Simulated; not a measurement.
```xyz
2
charge 0, multiplicity 3
Be   -0.0310    0.0052   -0.8785
C     0.0023   -0.0187    0.7933
```

Geometry: a fixed input geometry, not necessarily a minimum.

Work out the structure from the coordinates.

Formula CBe. It is an open-shell species.

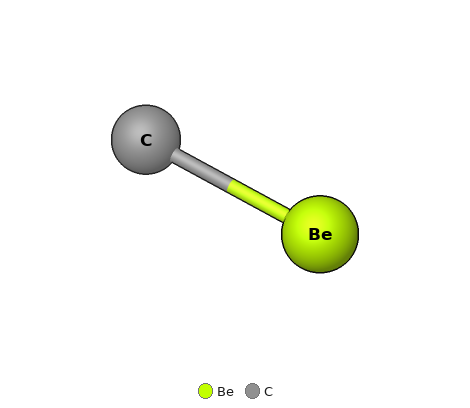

The spin state was imposed, and no run here compares it with a lower spin, which may lie lower.

(Drawn from a calculation with the program.)
